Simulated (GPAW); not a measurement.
# Geometry or basis: what sets the conductance of a Ga chain with an S atom bridging one bond

Aim: the conductance of a Ga chain with an S atom bridging one bond after relaxation, and whether geometry, basis or functional moves it most.

Method: GPAW LCAO, PAW setups; relaxation of the junction within the symmetry of its start, lead ends held, in the first sound run; inputs show where later runs differ, in GPAW 26.7.0.

### Step 1. Set-up

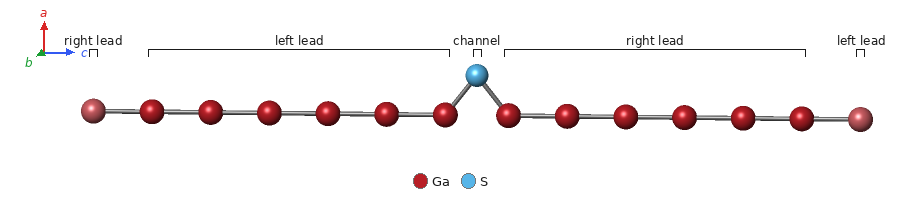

Start, viewed from the side, with the c axis across the page; gallium red, sulfur blue. Some periodic images of atoms are drawn too.

The cell holds 13 atoms: 12 Ga and 1 S. Cell: a = 9.000 Å, b = 9.000 Å, c = 30.800 Å, α = 90.0°, β = 90.0°, γ = 90.0°. Regions: left lead, 6 atoms (6 Ga); channel, 1 atom (1 S); right lead, 6 atoms (6 Ga). Vacuum lies along a and b. The structure is stacked along c, and the current runs across the ab planes.

### Step 2. Relaxing the atoms

Transmission follows bond lengths closely, so the atoms between the held lead ends are relaxed first, within whatever symmetry the start has.

run.py reads:

```python
import json
from ase import Atoms
from ase.constraints import FixAtoms
from ase.optimize import BFGS
from gpaw import GPAW, FermiDirac

device = Atoms(
    ['Ga', 'Ga', 'Ga', 'Ga', 'Ga', 'Ga', 'S', 'Ga', 'Ga', 'Ga', 'Ga', 'Ga', 'Ga'],
    positions=[
        [4.50000, 4.50000, 1.27500],
        [4.50000, 4.50000, 3.82500],
        [4.50000, 4.50000, 6.37500],
        [4.50000, 4.50000, 8.92500],
        [4.50000, 4.50000, 11.47500],
        [4.50000, 4.50000, 14.02500],
        [6.22467, 4.50000, 15.40000],
        [4.50000, 4.50000, 16.77500],
        [4.50000, 4.50000, 19.32500],
        [4.50000, 4.50000, 21.87500],
        [4.50000, 4.50000, 24.42500],
        [4.50000, 4.50000, 26.97500],
        [4.50000, 4.50000, 29.52500]],
    cell=[[9.0, 0.0, 0.0], [0.0, 9.0, 0.0], [0.0, 0.0, 30.8]],
    pbc=True)

device.set_constraint(FixAtoms([0, 1, 2, 3, 4, 8, 9, 10, 11, 12]))
device.calc = GPAW(mode='lcao', basis='dzp', xc='PBE', h=0.18,
                   kpts={'size': (1, 1, 3), 'gamma': True},
                   symmetry={'tolerance': 1e-3, 'extra_ids': [1, 1, 1, 1, 1, 0, 0, 0, 1, 1, 1, 1, 1]},
                   occupations=FermiDirac(0.1), maxiter=250,
                   mixer=dict(beta=0.1, nmaxold=8, weight=100.0),
                   convergence=dict(density=0.0001), txt='relax.txt')
path = []
opt = BFGS(device, maxstep=0.15)
opt.attach(lambda: path.append((device.get_potential_energy(), device.positions.tolist(), device.get_forces().tolist())))
relaxed = bool(opt.run(fmax=0.05, steps=50))
json.dump(dict(relaxed=relaxed, path=path, positions=device.positions.tolist(), moments=device.get_magnetic_moments().tolist(),
               forces=device.get_forces(apply_constraint=False).tolist()), open('result.json', 'w'))
```

Started as:

```
> OMP_NUM_THREADS=1 OPENBLAS_NUM_THREADS=1 python run.py
```

Output:

```text
Step          Energy          fmax
BFGS:    0      -23.133545        2.695298
BFGS:    1      -23.268135        1.548733
BFGS:    2      -23.366993        0.726346
BFGS:    3      -23.395965        0.704992
BFGS:    4      -23.424376        0.568048
BFGS:    5      -23.441079        0.524987
BFGS:    6      -23.451643        0.307149
BFGS:    7      -23.453897        0.113733
BFGS:    8      -23.454486        0.125385
BFGS:    9      -23.458394        0.158674
BFGS:   10      -23.480556        0.444712
BFGS:   11      -23.504810        0.641086
BFGS:   12      -23.534905        0.730880
BFGS:   13      -23.570008        0.788523
BFGS:   14      -23.609624        0.707293
BFGS:   15      -23.643486        0.694123
BFGS:   16      -23.674704        0.526693
BFGS:   17      -23.696139        0.413868
BFGS:   18      -23.708872        0.157339
BFGS:   19      -23.710572        0.045606
```

The job ended after 13 min (1 thread of Arm Neoverse V1, shared host; peak memory 1.4 GiB).

Relaxation path:

```csv
step,energy less that of the first step (eV),largest force (eV/Å)
1,0.0000,2.6953
2,-0.1346,1.5487
3,-0.2331,0.7263
4,-0.2616,0.7050
5,-0.2896,0.5680
6,-0.3062,0.5250
7,-0.3167,0.3071
8,-0.3191,0.1137
9,-0.3197,0.1254
10,-0.3239,0.1587
11,-0.3480,0.4447
12,-0.3740,0.6411
13,-0.4054,0.7309
14,-0.4412,0.7885
15,-0.4807,0.7073
16,-0.5136,0.6941
17,-0.5430,0.5267
18,-0.5619,0.4139
19,-0.5716,0.1573
20,-0.5718,0.0456
```

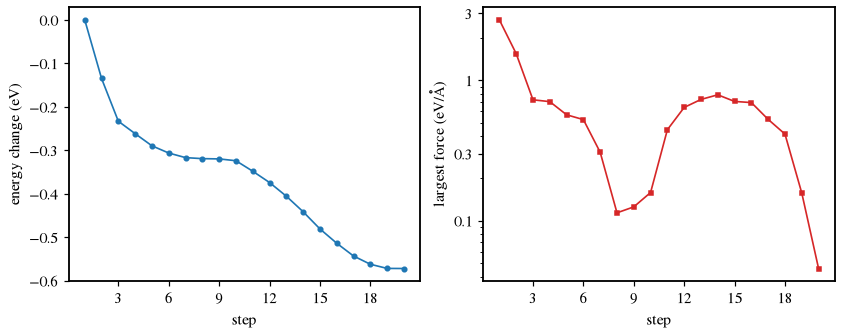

Energy and largest force along the relaxation.

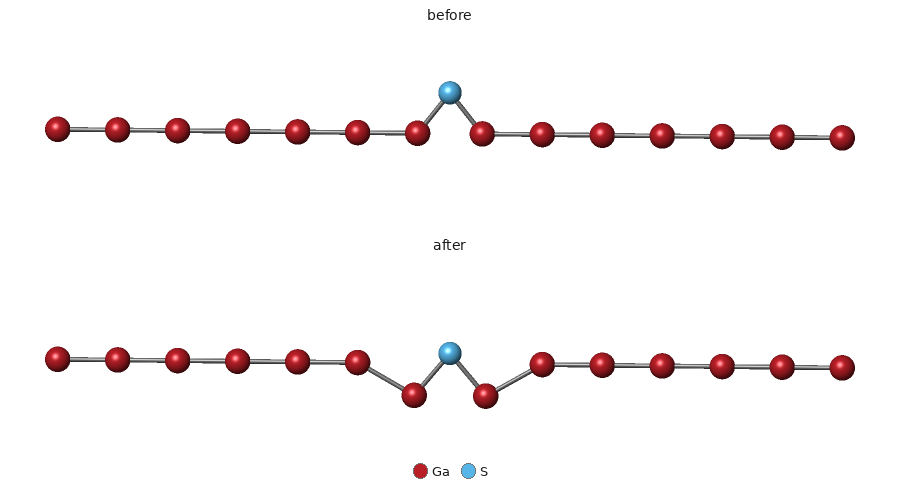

The structure before and after the relaxation, drawn at the same scale.

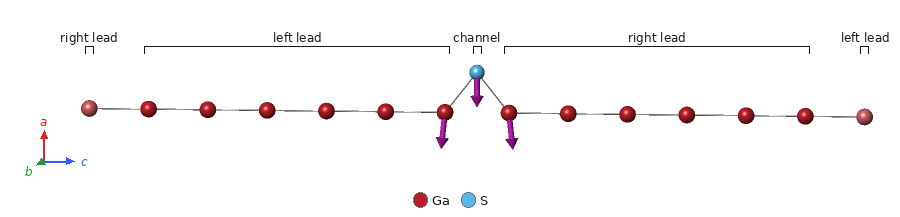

Displacements in the relaxation, scaled; the longest in the cell stands for 1.37 Å. Some periodic images of atoms are drawn too.

The atoms that moved most (Å):

```csv
atom,dx,dy,dz,length
Ga8,-1.360,0.000,0.145,1.367
Ga6,-1.360,0.000,-0.145,1.367
S7,-1.298,0.000,0.000,1.298
```

The relaxation lowered the energy of the cell by 0.572 eV (energies extrapolated to zero smearing; the optimiser's log prints free energies). The largest force left on a free atom is 0.046 eV/Å.

### Step 3. GPAW, dzp

The script solves lead and junction separately, takes H and S in the orbital basis, and joins semi-infinite leads through their self-energies; the dzp basis is the working standard.

This step: GPAW LCAO, PAW setups; Landauer transmission from Green's functions with principal layers (ASE), zero bias (GPAW 26.7.0).

run.py reads:

```python
import json
import numpy as np
from ase import Atoms
from ase.transport.calculators import TransportCalculator
from gpaw import GPAW, FermiDirac
from gpaw.lcao.tools import get_lcao_hamiltonian
from scipy.linalg import eigh

# The junction with lead layers at both ends, along the third cell vector
device = Atoms(
    ['Ga', 'Ga', 'Ga', 'Ga', 'Ga', 'Ga', 'S', 'Ga', 'Ga', 'Ga', 'Ga', 'Ga', 'Ga'],
    positions=[
        [4.50000, 4.50000, 1.27500],
        [4.50000, 4.50000, 3.82500],
        [4.50000, 4.50000, 6.37500],
        [4.50000, 4.50000, 8.92500],
        [4.50000, 4.50000, 11.47500],
        [3.14031, 4.50000, 13.87962],
        [4.92673, 4.50000, 15.40000],
        [3.14031, 4.50000, 16.92038],
        [4.50000, 4.50000, 19.32500],
        [4.50000, 4.50000, 21.87500],
        [4.50000, 4.50000, 24.42500],
        [4.50000, 4.50000, 26.97500],
        [4.50000, 4.50000, 29.52500]],
    cell=[[9.0, 0.0, 0.0], [0.0, 9.0, 0.0], [0.0, 0.0, 30.8]],
    pbc=True)

# One principal layer of the lead: the first 3 atoms of the device
lead = Atoms(
    ['Ga', 'Ga', 'Ga'],
    positions=[
        [4.50000, 4.50000, 1.27500],
        [4.50000, 4.50000, 3.82500],
        [4.50000, 4.50000, 6.37500]],
    cell=[[9.0, 0.0, 0.0], [0.0, 9.0, 0.0], [0.0, 0.0, 7.65]],
    pbc=True)

settings = dict(mode='lcao', basis='dzp', xc='PBE', h=0.2,
                occupations=FermiDirac(0.1), maxiter=250,
                mixer=dict(beta=0.1, nmaxold=8, weight=100.0),
                convergence=dict(density=0.0001))
energies = np.arange(-2, 2 + 1e-9, 0.025)
eta = 0.0001
n1, n2 = 1, 1
# k and -k transmit alike, so half of the mesh across the current serves
mesh = [(i, j) for i in range(n1) for j in range(n2) if (i, j) <= (-i % n1, -j % n2)]
weights = np.array([1 if (i, j) == (-i % n1, -j % n2) else 2 for i, j in mesh]) / (n1 * n2)


def ground_state(atoms, size, txt):
    atoms.calc = GPAW(kpts={'size': size, 'gamma': True}, symmetry={'tolerance': 1e-3}, txt=txt, **settings)
    atoms.get_potential_energy()
    return atoms.calc.get_fermi_level()


def blocks(atoms, fermi, points, nz, cells):
    """H - E_F S and S between cell 0 and the cells above it, at each point across the current."""
    kz = np.arange(nz) / nz
    calc = atoms.calc.fixed_density(kpts=[(*k, z) for k in points for z in kz], symmetry='off', txt=None)
    H, S = get_lcao_hamiltonian(calc)
    H = (H - fermi * S).reshape(len(H), len(points), nz, *S.shape[1:])
    S = S.reshape(H.shape[1:])
    phases = [np.exp(-2j * np.pi * kz * R) / nz for R in cells]
    return [(np.einsum('skzij,z->ksij', H, p), np.einsum('kzij,z->kij', S, p)) for p in phases]


def pair(a, b):
    return np.block([[a, b], [b.T.conj(), a]])


def count_channels(h, s, cells, nk=240):
    """Half the number of times that the lead's bands cross each energy, unfolded to its shortest repeat."""
    b = len(h) // cells
    bands = []
    for k in (np.arange(nk + 1) + 0.5) / nk:
        hk, sk = h[:b, :b].copy(), s[:b, :b].copy()
        for R in range(1, cells):
            phase, block = np.exp(2j * np.pi * k * R), slice(R * b, (R + 1) * b)
            hk += h[:b, block] * phase + (h[:b, block] * phase).T.conj()
            sk += s[:b, block] * phase + (s[:b, block] * phase).T.conj()
        w, u = eigh(sk)
        x = u[:, w > 1e-5] / w[w > 1e-5]**0.5  # drop near-dependent combinations
        bands.append(np.r_[eigh(x.T.conj() @ hk @ x, eigvals_only=True), [1e9] * (w <= 1e-5).sum()])
    below = np.array(bands)[:, :, None] < energies
    return (below[1:] != below[:-1]).sum((0, 1)) / 2


fermi_lead = ground_state(lead, (1, 1, 15), 'lead.txt')
fermi_device = ground_state(device, (1, 1, 3), 'device.txt')
T, channels, eigen, tail, misfit, shifts = [], [], [], 0.0, 0.0, []
for first in range(0, len(mesh), 657):
    points = [(i / n1, j / n2) for i, j in mesh[first:first + 657]]
    (H0k, S0k), (H1k, S1k), (H2k, _) = blocks(lead, fermi_lead, points, 5, range(3))
    [(Hk, Sk)] = blocks(device, fermi_device, points, 2, [0])
    tail = max(tail, abs(H2k).max())
    for H0, S0, H1, S1, H, S in zip(H0k, S0k, H1k, S1k, Hk, Sk):
        n = len(S0)
        # Shift the lead onto the potential of the device's first layer
        shift = ((H[:, 0, 0] - H0[:, 0, 0]) / S0[0, 0]).real.mean()
        shifts.append(shift)
        misfit = max(misfit, abs(H[:, :n, :n] - H0 - shift * S0).max())
        Tk, Ck, Ek = [], [], []
        for s in range(len(H)):
            t = s % len(H0)  # a lead without moments serves both spins
            h1, s1 = pair(H0[t] + shift * S0, H1[t] + shift * S1), pair(S0, S1)
            leads = dict(h1=h1, s1=s1, energies=energies, eta=eta, eta1=eta, eta2=eta)
            calc = TransportCalculator(h=H[s], s=S, eigenchannels=3, **leads)
            Tk.append(calc.get_transmission())
            Ek.append(np.sort(calc.eigenchannels_ne, axis=0)[::-1])
            Ck.append(count_channels(h1, s1, 6))
        T.append(Tk)
        channels.append(Ck)
        eigen.append(Ek)
T, channels = np.array(T), np.array(channels)
mean, open_channels = np.einsum('kse,k->se', T, weights), np.einsum('kse,k->se', channels, weights)

print(f'basis functions: device {len(S)}, principal layer {n}')
print(f'Fermi level: lead {fermi_lead:.4f} eV, device {fermi_device:.4f} eV; lead shifted by {np.mean(shifts):.4f} eV')
print(f'largest coupling past the next layer {tail:.2e} eV, largest misfit of the first layer {misfit:.3f} eV')
print('  E-E_F (eV)   ' + 'T (one spin)  channels')
for e, t, c in zip(energies, mean.T, open_channels.T):
    print(f'{e:10.3f}  ', *[f'{x:11.4e}' for x in t], *[f'{x:9.4f}' for x in c])

kT = 8.617333e-5 * 300
fine = np.linspace(energies[0], energies[-1], 4001)
both = np.exp(np.interp(fine, energies, np.log(np.maximum(mean.sum(0) * 2 / len(mean), 1e-30))))
fermi = lambda mu: 1 / (1 + np.exp(np.clip((fine - mu) / kT, -200, 200)))
slope = fermi(0) * (1 - fermi(0)) / kT
G = np.trapezoid(both * slope, fine) / 2
seebeck = -np.trapezoid(both * slope * fine, fine) / (2 * G * 300) * 1e6
print(f'conductance at 300 K: {G:.5g} G0 a cell; thermopower {seebeck:.4g} uV/K')
bias = [0.1, 0.2, 0.5, 1.0, 1.5, 2.0]
current = [38.74 * np.trapezoid(both * (fermi(V / 2) - fermi(-V / 2)), fine) for V in bias]
for V, I in zip(bias, current):
    print(f'current from the zero-bias T(E) at {V} V: {I:.5g} uA')
zero = abs(energies).argmin()
json.dump(dict(energies=energies.tolist(), T=mean.tolist(), channels=open_channels.tolist(), G=G, seebeck=seebeck,
               bias=bias, current=current, tail=tail, misfit=misfit, shift=np.mean(shifts), n_device=len(S), n_lead=n,
               fermi=[fermi_lead, fermi_device], energy=device.get_potential_energy(),
               moments=device.get_magnetic_moments().tolist(), mesh=mesh, weights=weights.tolist(),
               T_k=T[:, :, zero].tolist(), eigen=np.array(eigen[0]).tolist()), open('result.json', 'w'))
```

Output:

```text
basis functions: device 169, principal layer 39
Fermi level: lead -2.8498 eV, device -2.8195 eV; lead shifted by -0.0167 eV
largest coupling past the next layer 6.03e-05 eV, largest misfit of the first layer 0.071 eV
  E-E_F (eV)   T (one spin)  channels
    -2.000    5.4616e-01    1.0000
    -1.975    5.5073e-01    1.0000
    -1.950    5.5482e-01    1.0000
    -1.925    5.5827e-01    1.0000
    -1.900    5.6093e-01    1.0000
    -1.875    5.6256e-01    1.0000
    -1.850    5.6289e-01    1.0000
    -1.825    5.6157e-01    1.0000
    -1.800    5.5814e-01    1.0000
    -1.775    5.5201e-01    1.0000
    -1.750    5.4239e-01    1.0000
    -1.725    5.2826e-01    1.0000
    -1.700    5.0826e-01    1.0000
    -1.675    4.8063e-01    1.0000
    -1.650    4.4310e-01    1.0000
    -1.625    3.9297e-01    1.0000
[...]
1.825    9.5120e-01    3.0000
     1.850    9.5653e-01    3.0000
     1.875    9.6379e-01    3.0000
     1.900    9.7321e-01    3.0000
     1.925    9.8501e-01    3.0000
     1.950    9.9936e-01    3.0000
     1.975    1.0164e+00    3.0000
     2.000    1.0361e+00    3.0000
conductance at 300 K: 0.49875 G0 a cell; thermopower -17.04 uV/K
current from the zero-bias T(E) at 0.1 V: 3.8485 uA
current from the zero-bias T(E) at 0.2 V: 7.6069 uA
current from the zero-bias T(E) at 0.5 V: 17.934 uA
current from the zero-bias T(E) at 1.0 V: 34.144 uA
current from the zero-bias T(E) at 1.5 V: 50.872 uA
current from the zero-bias T(E) at 2.0 V: 69.393 uA
```

It took 50 s on 1 thread; peak memory 1 GiB.

This step gave:

```yaml
conductance: 0.4988 G₀
thermopower: -17.04 μV/K
largest_coupling_past_the_next_principal_layer: 6.03e-5 eV
largest_misfit_of_the_first_principal_layer: 0.07106 eV
shift_that_aligns_the_lead: -0.01665 eV
basis_functions_of_the_junction: 169
basis_functions_of_a_principal_layer: 39
transmission_at_the_fermi_level_one_spin: 0.5048
open_channels_of_the_lead_at_the_fermi_level_one_spin: 3
```

One spin. Table of transmission, zone mean by energy, zero at the Fermi level:

```csv
energy (eV),"transmission, zone mean"
-2.0000,0.546
-1.7500,0.542
-1.5000,1.5e-5
-1.2500,0.317
-1.0000,0.106
-0.7500,2.8e-4
-0.5000,0.0433
-0.2500,0.141
0.0000,0.505
0.2500,0.688
0.5000,0.803
0.7500,0.888
1.0000,0.943
1.2500,0.970
1.5000,0.963
1.7500,0.944
2.0000,1.04
```

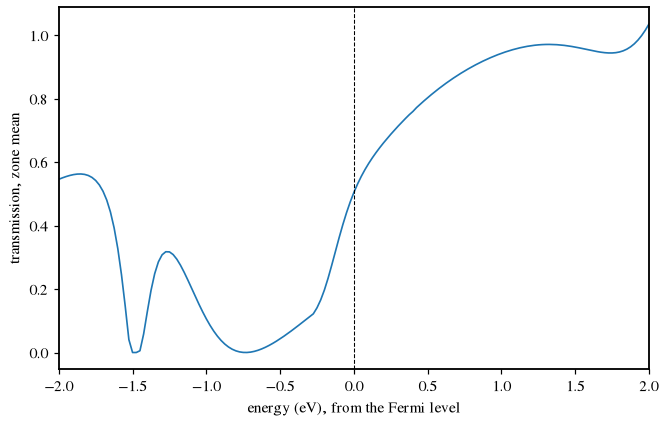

Transmission, zone mean, plotted against energy.

Crossings of the lead's bands, unfolded to its shortest repeat. The open channels, zone mean by energy, zero at the Fermi level:

```csv
energy (eV),"open channels, zone mean"
-2.000,1
-1.800,1
-1.600,1
-1.400,1
-1.200,1
-1.000,1
-0.800,1
-0.600,1
-0.400,1
-0.200,3
0.000,3
0.200,3
0.400,3
0.600,3
0.800,3
1.000,3
1.200,3
1.400,3
1.600,3
1.800,3
2.000,3
```

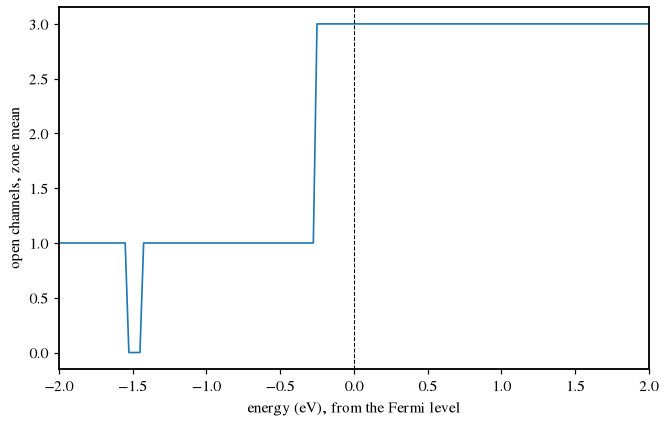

Open channels, zone mean against energy.

Not self-consistent under bias; the bias window is split evenly. Current through one cell, from the zero-bias transmission against bias:

```csv
bias (V),"current through one cell, from the zero-bias transmission (μA)"
0.100,3.85
0.200,7.61
0.500,17.9
1.000,34.1
1.500,50.9
2.000,69.4
```

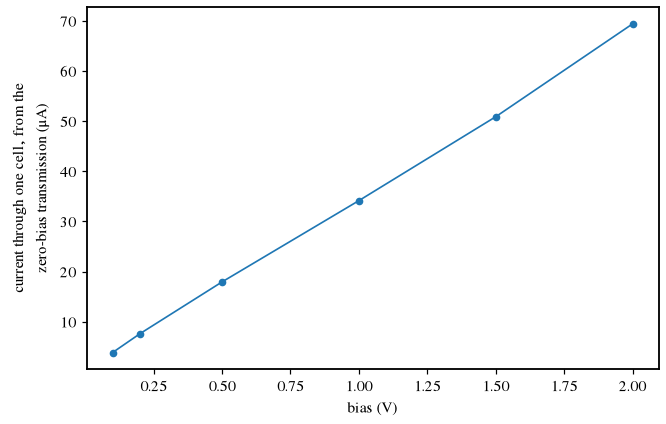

Current through one cell, from the zero-bias transmission, plotted against bias.

Table of transmission of the three most open eigenchannels by energy, zero at the Fermi level:

```csv
energy (eV),channel 1,channel 2,channel 3
-2.0000,0.546,5.8e-12,0
-1.7500,0.542,5.7e-12,0
-1.5000,1.5e-5,9.4e-12,0
-1.2500,0.317,4.1e-12,0
-1.0000,0.106,3.5e-12,0
-0.7500,2.8e-4,8.9e-12,0
-0.5000,0.0433,5.7e-12,0
-0.2500,0.136,0.00294,0.00247
0.0000,0.401,0.0543,0.0496
0.2500,0.598,0.0510,0.0394
0.5000,0.717,0.0492,0.0376
0.7500,0.795,0.0506,0.0418
1.0000,0.843,0.0548,0.0459
1.2500,0.868,0.0610,0.0415
1.5000,0.875,0.0683,0.0199
1.7500,0.869,0.0756,3.5e-4
2.0000,0.854,0.0999,0.0821
```

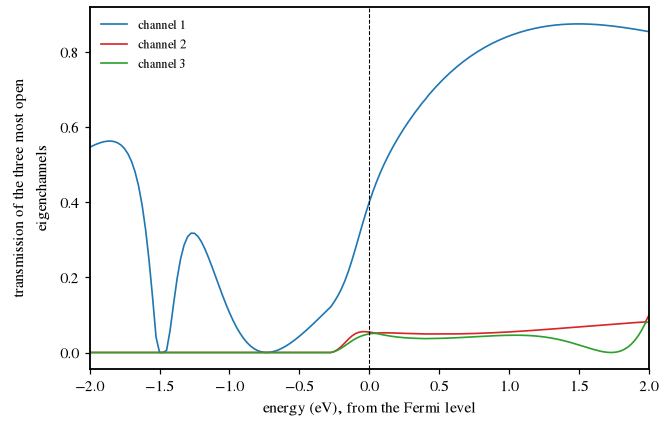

Transmission of the three most open eigenchannels, plotted against energy.

Couplings past the next layer reach 6.0e-5 eV, small enough to drop; the matrix elements of the cell's first layer differ from the bulk lead's by up to 0.071 eV. That layer keeps its own values in the calculation, and only beyond it is the lead taken as perfect. The Fermi levels of lead and junction count from different zeros of potential, one for each periodic cell; with both set to zero, the small remaining shift is what aligns them. By hand: G = 0.4988 × 77.48 μS = 38.6 μS, a resistance of 25.9 kΩ; at 0.1 V a linear junction would pass 3.86 μA, and the integral over the bias window gives 3.85 μA. Mott's formula, S = -(π²/3)(k_B²T/e) d ln T/dE, has the prefactor 7.33 μV/K·eV at 300 K; T = 0.4746 at -0.025 eV and 0.5315 at 0.025 eV give a slope of 2.26 per eV and S = -16.6 μV/K, beside -17.0 μV/K from the thermal integral, which interpolates the same grid.

(Continued in part 2 of 3.)

[Logs are printed without paths, hosts, clocks, repeated set-up lines and the standing remarks that a program may print on its own settings, such as how far it seeks lower states.]

[Hosts, paths, dates, database ids (printed as entryN), source tags and the programs' standing remarks are cut or masked in the printed files.]
